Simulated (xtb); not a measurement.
Run report: C$_{2}$H$_{5}$AlFN, property calculation

- system: C$_{2}$H$_{5}$AlFN, SMILES FC[N]1[CH2][AlH]1
- method: GFN2-xTB (xtb 6.7.1)

The geometry comes from this level: GFN2-xTB.

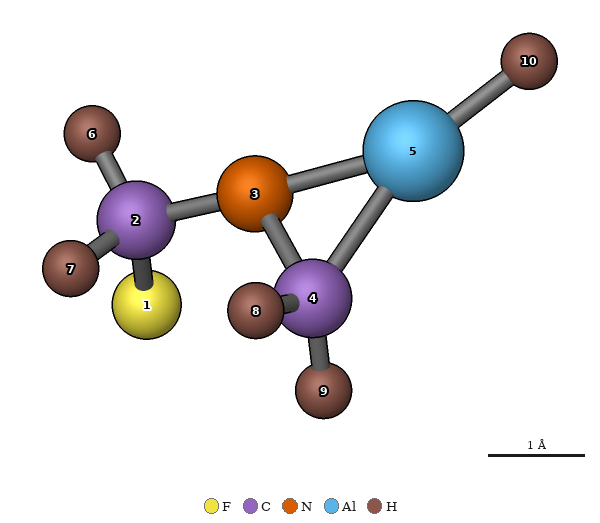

*The input geometry (ball-and-stick view, seen at a tilt; atoms are numbered from 1 in the order of the input). Sticks mark near contacts.*

### Input file (geom.xyz)
```
10
C2H5AlFN
F     -1.32745000    -0.01886000     1.77308000
C     -0.03745000    -0.38884000     1.34860000
N      0.32169000     0.22997000     0.14839000
C     -0.28662000    -0.35956000    -1.16409000
Al     0.71507000     1.29467000    -1.21199000
H      0.62694000    -0.09406000     2.16874000
H     -0.08263000    -1.48530000     1.25755000
H      0.08737000    -1.36490000    -1.36924000
H     -1.37747000    -0.37116000    -1.15399000
H      1.36056000     2.55803000    -1.79704000
```

Run on 1 thread of Intel Xeon @ 2.90GHz (Ice Lake), 64 GiB of memory available, shared host.

Launched with:
```bash
xtb geom.xyz --etemp 300 -c 0 --gfn 2 --fod > out.txt 2> xtb.err
```

### Output
```
* xtb version 6.7.1
   ID    Z sym.   atoms
    1    9 F      1
    2    6 C      2, 4
    3    7 N      3
    4   13 Al     5
    5    1 H      6-10

           -------------------------------------------------
          |                Calculation Setup                |
           -------------------------------------------------

          program call               : xtb geom.xyz --etemp 300 -c 0 --gfn 2 --fod
          coordinate file            : geom.xyz
          omp threads                :                     1

           -------------------------------------------------
          |                 G F N 2 - x T B                 |
           -------------------------------------------------

      * Hamiltonian:
        H0-scaling (s, p, d)           1.850000    2.230000    2.230000
        zeta-weighting                 0.500000
      * Dispersion:
        s8                             2.700000
        a1                             0.520000
        a2                             5.000000
        s9                             5.000000
      * Repulsion:
        kExp                           1.500000    1.000000
        rExp                           1.000000
      * Coulomb:
        alpha                          2.000000
        third order                    shell-resolved
        anisotropic                    true
        a3                             3.000000
        a5                             4.000000
        cn-shift                       1.200000
        cn-exp                         4.000000
        max-rad                        5.000000

          ...................................................
          :                      SETUP                      :
          :.................................................:
          :  # basis functions                  31          :
          :  # atomic orbitals                  30          :
          :  # shells                           16          :
          :  # electrons                        28          :
          :  max. iterations                   250          :
          :  Hamiltonian                  GFN2-xTB          :
          :  restarted?                      false          :
          :  GBSA solvation                  false          :
          :  PC potential                    false          :
          :  electronic temp.          300.0000000     K    :
          :  accuracy                    1.0000000          :
          :  -> integral cutoff          0.2500000E+02      :
          :  -> integral neglect         0.1000000E-07      :
          :  -> SCF convergence          0.1000000E-05 Eh   :
          :  -> wf. convergence          0.1000000E-03 e    :
          :  Broyden damping             0.4000000          :
          :  net charge                          0          :
          :  unpaired electrons                  0          :
          ...................................................

 iter      E             dE          RMSdq      gap      omega  full diag
   1    -15.5353991 -0.155354E+02  0.170E+01    2.81       0.0  T
   2    -15.6085038 -0.731047E-01  0.894E+00    2.70       1.0  T
   3    -15.5740567  0.344471E-01  0.537E+00    1.68       1.0  T
   4    -15.6102306 -0.361739E-01  0.154E+00    2.46       1.0  T
   5    -15.6218246 -0.115940E-01  0.123E+00    2.30       1.0  T
   6    -15.6246555 -0.283092E-02  0.387E-01    2.30       1.0  T
   7    -15.6246692 -0.137397E-04  0.107E-01    2.25       1.0  T
   8    -15.6246935 -0.242969E-04  0.715E-02    2.28       1.0  T
   9    -15.6247092 -0.157003E-04  0.201E-02    2.28       1.6  T
  10    -15.6247108 -0.154375E-05  0.839E-03    2.28       3.8  T
  11    -15.6247108 -0.521600E-07  0.280E-03    2.28      11.3  T
  12    -15.6247109 -0.390304E-07  0.106E-03    2.28      29.9  T
  13    -15.6247109 -0.571935E-08  0.236E-04    2.28     134.1  T
  14    -15.6247109 -0.164970E-10  0.420E-05    2.28     752.4  T

   *** convergence criteria satisfied after 14 iterations ***

         #    Occupation            Energy/Eh            Energy/eV
      -------------------------------------------------------------
         1        2.0000           -0.7788417             -21.1934
       ...           ...                  ...                  ...
         8        2.0000           -0.4844567             -13.1827
         9        2.0000           -0.4754518             -12.9377
        10        2.0000           -0.4514263             -12.2839
        11        2.0000           -0.4447119             -12.1012
        12        2.0000           -0.4099807             -11.1561
        13        2.0000           -0.3757173             -10.2238
        14        2.0000           -0.3618207              -9.8456 (HOMO)
        15                         -0.2781672              -7.5693 (LUMO)
        16                         -0.2201692              -5.9911
        17                         -0.2168454              -5.9007
        18                         -0.1259387              -3.4270
        19                         -0.1144578              -3.1146
       ...                                ...                  ...
        30                          1.4754895              40.1501
      -------------------------------------------------------------
                  HL-Gap            0.0836535 Eh            2.2763 eV
             Fermi-level           -0.3199939 Eh           -8.7075 eV

 SCC (total)                   0 d,  0 h,  0 min,  0.005 sec
 SCC setup                      ...        0 min,  0.000 sec (  1.176%)
 Dispersion                     ...        0 min,  0.000 sec (  0.701%)
 classical contributions        ...        0 min,  0.000 sec (  0.271%)
 integral evaluation            ...        0 min,  0.001 sec ( 14.482%)
 iterations                     ...        0 min,  0.003 sec ( 54.568%)
 molecular gradient             ...        0 min,  0.001 sec ( 27.653%)
 printout                       ...        0 min,  0.000 sec (  1.017%)

         :::::::::::::::::::::::::::::::::::::::::::::::::::::
         ::                     SUMMARY                     ::
         :::::::::::::::::::::::::::::::::::::::::::::::::::::
         :: total energy             -15.495234306642 Eh    ::
         :: gradient norm              0.000551737911 Eh/a0 ::
         :: HOMO-LUMO gap              2.276328814031 eV    ::
         ::.................................................::
         :: SCC energy               -15.624707497108 Eh    ::
         :: -> isotropic ES            0.053451212232 Eh    ::
         :: -> anisotropic ES          0.004538620711 Eh    ::
         :: -> anisotropic XC         -0.001895660106 Eh    ::
         :: -> dispersion             -0.004809706170 Eh    ::
         :: repulsion energy           0.129473190466 Eh    ::
         :: add. restraining           0.000000000000 Eh    ::
         :: total charge              -0.000000000000 e     ::
         :::::::::::::::::::::::::::::::::::::::::::::::::::::

           -------------------------------------------------
          |                Property Printout                |
           -------------------------------------------------

    * Orbital Energies and Occupations

         #    Occupation            Energy/Eh            Energy/eV
      -------------------------------------------------------------
         1        2.0000           -0.7788417             -21.1934
         2        2.0000           -0.6290588             -17.1176
         3        2.0000           -0.5964725             -16.2308
         4        2.0000           -0.5568951             -15.1539
         5        2.0000           -0.5314761             -14.4622
         6        2.0000           -0.5235998             -14.2479
         7        2.0000           -0.5218747             -14.2009
         8        2.0000           -0.4844567             -13.1827
         9        2.0000           -0.4754518             -12.9377
        10        2.0000           -0.4514263             -12.2839
        11        2.0000           -0.4447119             -12.1012
        12        2.0000           -0.4099807             -11.1561
        13        2.0000           -0.3757173             -10.2238
        14        2.0000           -0.3618207              -9.8456 (HOMO)
        15                         -0.2781672              -7.5693 (LUMO)
        16                         -0.2201692              -5.9911
        17                         -0.2168454              -5.9007
        18                         -0.1259387              -3.4270
        19                         -0.1144578              -3.1146
        20                         -0.0293230              -0.7979
        21                         -0.0272068              -0.7403
        22                          0.0667202               1.8155
        23                          0.1467439               3.9931
        24                          0.1707162               4.6454
        25                          0.1811593               4.9296
       ...                                ...                  ...
        30                          1.4754895              40.1501
      -------------------------------------------------------------
                  HL-Gap            0.0836535 Eh            2.2763 eV
             Fermi-level           -0.3199939 Eh           -8.7075 eV

     #   Z          covCN         q      C6AA      α(0)
     1   9 F        0.782    -0.288    12.188     4.124
     2   6 C        3.542     0.185    18.589     6.316
     3   7 N        2.588    -0.293    27.568     7.798
     4   6 C        3.588    -0.106    23.264     6.993
     5  13 Al       2.513     0.371    95.349    20.054
     6   1 H        0.924     0.040     2.443     2.444
     7   1 H        0.923     0.041     2.437     2.442
     8   1 H        0.924     0.047     2.355     2.400
     9   1 H        0.924     0.057     2.233     2.337
    10   1 H        0.884    -0.054     4.204     3.209

 Mol. C6AA /au·bohr⁶  :       1242.971542
 Mol. C8AA /au·bohr⁸  :      43381.030792
 Mol. α(0) /au        :         58.115845

NFOD :     0.0000

 Loewdin FODpop      n(s)   n(p)   n(d)
     1F     0.0000   0.000  0.000  0.000
     2C     0.0000   0.000  0.000  0.000
     3N     0.0000   0.000  0.000  0.000
     4C     0.0000   0.000  0.000  0.000
     5Al    0.0000   0.000  0.000  0.000
     6H     0.0000   0.000  0.000  0.000
     7H     0.0000   0.000  0.000  0.000
     8H     0.0000   0.000  0.000  0.000
     9H     0.0000   0.000  0.000  0.000
    10H     0.0000   0.000  0.000  0.000

Wiberg/Mayer (AO) data.
largest (>0.10) Wiberg bond orders for each atom

 ---------------------------------------------------------------------------
     #   Z sym  total        # sym  WBO       # sym  WBO       # sym  WBO
 ---------------------------------------------------------------------------
     1   9 F    0.974 --     2 C    0.882
     2   6 C    3.916 --     3 N    1.084     6 H    0.962     7 H    0.955
                             1 F    0.882
     3   7 N    3.289 --     5 Al   1.187     2 C    1.084     4 C    0.915
     4   6 C    3.907 --     5 Al   1.013     8 H    0.940     9 H    0.939
                             3 N    0.915
     5  13 Al   3.248 --     3 N    1.187     4 C    1.013    10 H    0.897
     6   1 H    0.998 --     2 C    0.962
     7   1 H    0.998 --     2 C    0.955
     8   1 H    0.998 --     4 C    0.940
     9   1 H    0.997 --     4 C    0.939
    10   1 H    0.997 --     5 Al   0.897
 ---------------------------------------------------------------------------

Topologies differ in total number of bonds
Writing topology from bond orders to xtbtopo.mol

molecular dipole:
                 x           y           z       tot (Debye)
 q only:        0.852       0.182      -0.992
   full:        0.904       0.098      -0.881       3.218
molecular quadrupole (traceless):
                xx          xy          yy          xz          yz          zz
 q only:       -2.120       0.775       2.088       3.031      -2.399       0.033
  q+dip:       -3.564       2.819       5.191       3.359      -3.953      -1.626
   full:       -1.034      -0.614       2.464       3.840      -1.886      -1.430

 cube_pthr     :   0.050
 cube_step     :   0.400
 cube_boundoffset     :   3.000
 non-zero P (%):   0.000   nmat:       0
 Grid Boundaries (x y z) :
   5.5710857761135859        7.8339761185628252        7.0983246355093339
  -5.6030410448809178       -5.8068102128987409       -6.3959134349879161
 Total # of points       33320
 writing fod.cub
 N    (numint) :  0.000
cpu  time for cube

           -------------------------------------------------
          | TOTAL ENERGY              -15.495234306642 Eh   |
          | GRADIENT NORM               0.000551737911 Eh/α |
          | HOMO-LUMO GAP               2.276328814031 eV   |
           -------------------------------------------------

------------------------------------------------------------------------
------------------------------------------------------------------------
 total:
 *  cpu-time:     0 d,  0 h,  0 min,  0.033 sec
 * ratio c/w:     1.000 speedup
 SCF:
 *  cpu-time:     0 d,  0 h,  0 min,  0.005 sec
 * ratio c/w:     1.000 speedup
```

### File fod
```
0.00000000
    0.00000000
    0.00000000
    0.00000000
    0.00000000
    0.00000000
    0.00000000
    0.00000000
    0.00000000
    0.00000000
```

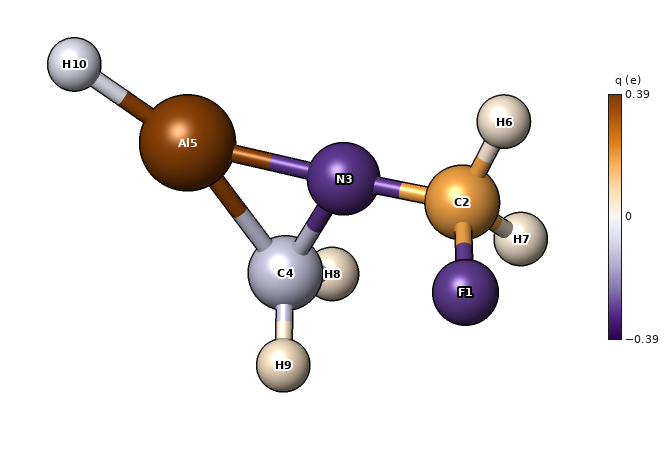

*Mulliken charges, as the colour of each atom (ball-and-stick view, seen at an oblique angle; atoms are numbered from 1 in the order of the input).*

By element: F −0.29, C −0.11 to +0.19, N −0.29, Al +0.37 and H −0.05 to +0.06 e.

### Results in brief

| quantity | value |
| --- | --- |
| outcome | converged |
| electrons treated | 28 |
| total energy | −15.495234 hartree |
| dispersion energy | −0.004810 hartree |
| basis functions | 31 |
| HOMO | −9.85 eV |
| LUMO | −7.57 eV |
| dipole moment | 3.22 D |
| peak memory | 0.075 GiB |
